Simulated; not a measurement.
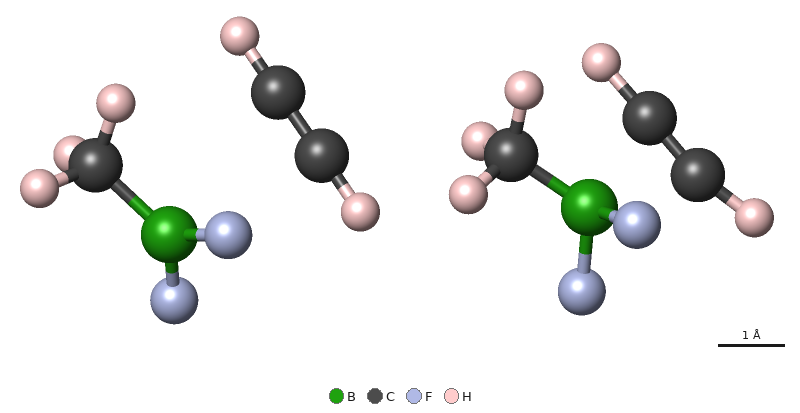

Two geometries of C3H5BF2 (started from a transition state, displaced along its imaginary mode), drawn at one scale. One is the start of a relaxation, the other its converged end. Style: ball-and-stick. Shown at a tilt.

Theory: RKS PBE0-D4/def2-TZVP. Settings: force threshold 0.005 eV/Å; at most 200 steps.

**Which of the two is the end point?**

The left one is the relaxed one. The largest move after the best rigid fit is that of an H atom, 0.86 Å. By element the largest moves are H 0.86 Å, C 0.72 Å, B 0.63 Å, F 0.24 Å. Some distances before and after: B–C 2.024 → 3.362 Å, B–C 2.019 → 3.145 Å, B–F 1.446 → 1.325 Å, B–C 1.449 → 1.555 Å. Among the angles between lasting bonds that change: C–C–H 164.7° → 179.7°, F–B–F 104.7° → 115.6°, B–C–H 103.2° → 109.0°. Over 11 accepted moves (13 points after the start) the energy falls by 152.3 kJ/mol. The largest force component goes from 6.4 to 0.0014 eV/Å. The line search rejected the trial steps at points 9, 12 of the run, counted from 0.

Run time: the PBE0-D4/def2-TZVP run behind this (11 atoms in its input) took 30 s on 8 threads of Intel Xeon Platinum 8259CL. Command: `dft run in.yaml --threads 8 --pin off --events-out ev --progress --plain --max-ram 19148MiB`. The host was shared, and the program was a development build.
